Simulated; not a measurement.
**Run report: MoS, single-point calculation**

System: MoS (P1, 4 atoms in the cell).
Method: DFT r2SCAN, scalar-relativistic, plane waves, PAW.

The structure was built on a prototype by a generator; it need not be a known phase. The run did not end well. It belongs to a series of runs on one base structure; here: all atoms moved at random (sigma 0.15 Å), cell strained at random (1 %).

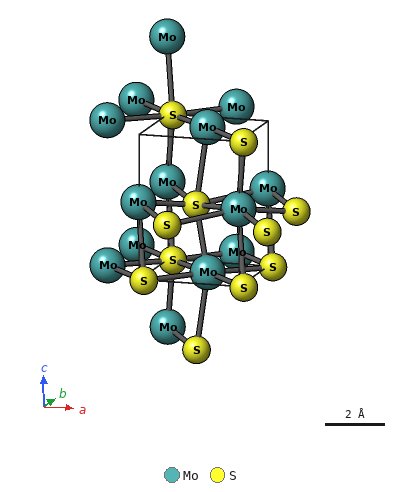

The input geometry (ball-and-stick view of the cell of the calculation, set on other vectors, seen slightly off an axis; bonded neighbours outside the cell are drawn too). An atom can appear more than once, as a periodic image. Near neighbours in the periodic cell (some may lie outside the picture): Mo has 6 S at 2.32 to 2.80 Å; S has 6 Mo at 2.32 to 2.80 Å.

**The input**
```yaml
crystal:
  lattice:
    - [0.0154279938, 2.5269260302, 2.5537855454]
    - [5.1185612377, 2.5528800591, 2.5585924535]
    - [5.1291674702, 5.1101344345, -0.0255214373]
  atoms:
    - { symbol: Mo, position: [0.5080393049, 0.4317597096, 0.0407941134], spin: 2.2 }
    - { symbol: S, position: [0.0496619611, 0.0244006962, -0.0226925715] }
    - { symbol: Mo, position: [0.5506268075, 0.5079022445, 0.4839112241], spin: -2.2 }
    - { symbol: S, position: [-0.1083280735, 0.0359373497, 0.4979872341] }
basis:
  ecutwfc: 500
  ecutrho_ratio: 4
kpoints:
  mp_grid: { grid: [12, 12, 6] }
hamiltonian:
  xc: r2scan
scf:
  occupations: { method: gaussian, width: 0.05 }
output:
  forces: true
  stress: true
  eigenvalues: true
  populations: true
magnetization:
  spin_polarized: true
```

Machine: 2 threads of Arm Neoverse V2, 24 GiB of memory available, shared host.

Command:
```bash
dft run input.yaml --threads 2 --pin off --max-ram 2662MiB --backend cpu --events-out ev --progress --plain --runs-dir out
```

**Log**
```
basis.fft_grid_basis auto: the FFT boxes are laid along the combinations [[1, 0, 0], [0, 1, -1], [-1, 1, 0]] of the cell's own vectors, 3.593, 3.636 and 5.103 Å long. The dense box has 27×27×40 points. Along the cell's own vectors, as sized, it would have 27×48×54, 2.40 times as many. basis.fft_grid_basis: typed keeps the cell's own vectors: state it where this run's energies or levels are differenced outside the engine with another run's, or held beside a run that keeps those vectors.
Engine: dft, aarch64-unknown-linux-gnu
Pseudopotentials: kind: paw
Pseudopotential: Mo, paw, valence charge 14, recommended cutoff 500 eV (meta_gga), Mo.paw
Pseudopotential: S, paw, valence charge 6, recommended cutoff 500 eV (meta_gga), S.paw
Functional definition: r2SCAN
  parameter k0 = 0.174
  parameter k1 = 0.065
  parameter a1 = 4.9479
  exchange = r2scan_x(k0 = k0, k1 = k1, a1 = a1)
  correlation = r2scan_c
Crystal: 4 atoms, lattice volume = 66.648 Å³
Basis set: ecut = 500 eV, 1707 PW (Γ), FFT grids on a1, a2−a3, −a1+a2, exchange–correlation on 108×108×160 points (64 copies of the dense FFT grid, shifted against one another)
Bands: 27, of which v1, the nominal top of the filled ones, is band 20 counted from 1 (19 counted from 0)
Symmetry: 1 space group operations
Space group: P1 (ITA 1), of the structure as read, at distance tolerance 4.1e-5 Å
Magnetic group: BNS 1.1 (UNI 1), of the structure as read, at distance tolerance 4.1e-5 Å
k-points: 436 of 864 (time reversal used)
Non-local potential: Mo, projectors of the file, l = 0: 3, l = 1: 2, l = 2: 2, l = 3: 1
Non-local potential: S, projectors of the file, l = 0: 2, l = 1: 2, l = 2: 2
PAW form: soft (Blöchl's): semilocal exchange-correlation on the pseudo side does not see the compensation charge
PAW frozen core: Mo, regenerated for the run's functional (the file was generated under x = pbe(κ = 0.804, μ = 0.2195149727645171), c = pbe(β = 0.06672455060314922))
PAW frozen core: S, regenerated for the run's functional (the file was generated under x = pbe(κ = 0.804, μ = 0.2195149727645171), c = pbe(β = 0.06672455060314922))
PAW one-centre angular grid: Mo, 590 points (default); XC on 160 Gauss nodes
PAW one-centre angular grid: S, 302 points (default); XC on 160 Gauss nodes
Initial density: superposition of atomic densities (chi_scale 0.1, normalization cell)
Starting moments: Σ|m| = 4.4 μB on 2 of 4 sites
Starting magnetic order: compensated ferrimagnet; no operation exchanges its spin sublattices
Initial wavefunctions: pseudopotential atomic-orbital guess
Functional: x = r2scan, c = r2scan; τ floored in thin density (d = 2e-4 eV/Å³)
SCF iter   1: F=—  HF=-11747.514585 eV  |F-HF|=—  |Δ(HF+E_count)|=         —  Δρ=3.49e-2 (↑3.49e-2 ↓3.38e-2)  dr2=4.52e0  dr2_τ=6.41e-2  dr2_m=5.88e-2  M=-0.076 μB ∫|m|=3.932 μB  β_m=0.30  ethr=3.10e-3  ⟨swp⟩=6.0  Hψ=105514  notcnv=0  defer=1
Mixer restart at iter 1: flushing history
preconditioner: auto → Kerker (q_TF=auto, 2.506 Å⁻¹)  [metal: Δε(μ)=0.002 eV  Ē_g=8.566 eV  σ=0.050 eV  W_gap=0.02  n_scr=20 (ndim 8)  ℏωp=22.3 eV  f_vac=0.000  D(μ)=3.95/eV (n_scr^D=36)]
spin=Collinear: Kerker preconditioning applied to the charge; magnetization (m = ρ↑ − ρ↓) channel mixes plain (no charge-response kernel on spin).
SCF iter   2: F=—  HF=-11747.002730 eV  |F-HF|=—  |Δ(HF+E_count)|=   5.12e-1  Δρ=2.46e-2 (↑2.46e-2 ↓2.38e-2)  dr2=1.95e0  dr2_τ=9.08e-3  dr2_m=4.77e-2  M=-0.097 μB ∫|m|=4.023 μB  β_m=0.30  ethr=3.10e-3  ⟨swp⟩=2.5  Hψ=41466  notcnv=0  defer=1010  κ⁻¹=1.0e0(r=1)
SCF iter   3: F=—  HF=-11746.529019 eV  |F-HF|=—  |Δ(HF+E_count)|=   4.74e-1  Δρ=1.04e-2 (↑1.02e-2 ↓1.04e-2)  dr2=9.87e-2  dr2_τ=2.73e-3  dr2_m=2.61e-2  M=-0.128 μB ∫|m|=4.156 μB  β_m=0.59  ethr=3.10e-3  ⟨swp⟩=3.0  Hψ=45069  notcnv=0  defer=1010  κ⁻¹=4.6e-2(r=2)
SCF iter   4: F=—  HF=-11746.633476 eV  |F-HF|=—  |Δ(HF+E_count)|=         —  Δρ=8.65e-3 (↑8.54e-3 ↓8.65e-3)  dr2=4.18e-2  dr2_τ=2.91e-3  dr2_m=2.70e-2  M=-0.178 μB ∫|m|=4.463 μB  β_m=0.53  ethr=2.47e-4  ⟨swp⟩=3.0  Hψ=51967  notcnv=0  defer=971
Mixer restart at iter 4: flushing history
SCF iter   5: F=—  HF=-11746.677156 eV  |F-HF|=—  |Δ(HF+E_count)|=   4.37e-2  Δρ=6.32e-3 (↑6.29e-3 ↓6.32e-3)  dr2=2.58e-2  dr2_τ=8.43e-4  dr2_m=1.38e-2  M=-0.188 μB ∫|m|=4.566 μB  β_m=1.00  ethr=1.04e-4  ⟨swp⟩=2.0  Hψ=28685  notcnv=0  defer=971  κ⁻¹=1.0e0(r=1)
SCF iter   6: F=—  HF=-11746.720174 eV  |F-HF|=—  |Δ(HF+E_count)|=   4.30e-2  Δρ=1.22e-3 (↑1.22e-3 ↓1.20e-3)  dr2=3.15e-3  dr2_τ=4.10e-5  dr2_m=1.42e-4  M=-0.207 μB ∫|m|=4.837 μB  β_m=1.00  ethr=6.46e-5  ⟨swp⟩=2.0  Hψ=46118  notcnv=0  defer=971  κ⁻¹=1.5e-2(r=2)
SCF iter   7: F=—  HF=-11746.716709 eV  |F-HF|=—  |Δ(HF+E_count)|=   3.46e-3  Δρ=7.79e-4 (↑7.79e-4 ↓7.72e-4)  dr2=1.11e-3  dr2_τ=2.61e-5  dr2_m=9.53e-5  M=-0.205 μB ∫|m|=4.850 μB  β_m=1.00  ethr=7.88e-6  ⟨swp⟩=2.5  Hψ=40516  notcnv=0  defer=971  κ⁻¹=9.8e-3(r=3)
SCF iter   8: F=—  HF=-11746.715949 eV  |F-HF|=—  |Δ(HF+E_count)|=   7.60e-4  Δρ=5.81e-4 (↑5.44e-4 ↓5.81e-4)  dr2=2.47e-4  dr2_τ=1.53e-5  dr2_m=1.32e-4  M=-0.204 μB ∫|m|=4.801 μB  β_m=1.00  ethr=2.77e-6  ⟨swp⟩=2.0  Hψ=36250  notcnv=0  defer=971  κ⁻¹=1.3e-3(r=4)
```

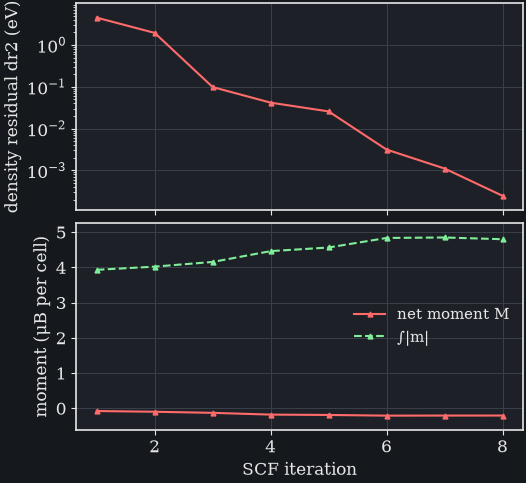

Convergence of the self-consistent field: density residual dr2 and magnetic moment against the SCF iteration. The run ended after 8 iterations. The net moment goes from −0.1 to −0.2 μB per cell.

**Outcome**

| quantity | value |
| --- | --- |
| outcome | stopped at the time limit |
| space group (tolerance 0.01 Å) | P1 (1) |
| wall time | 2.8 min (CPU time 5.5 min) |
| peak memory | 1.6 GiB |

The run was cut off by its time limit, so the output is incomplete.
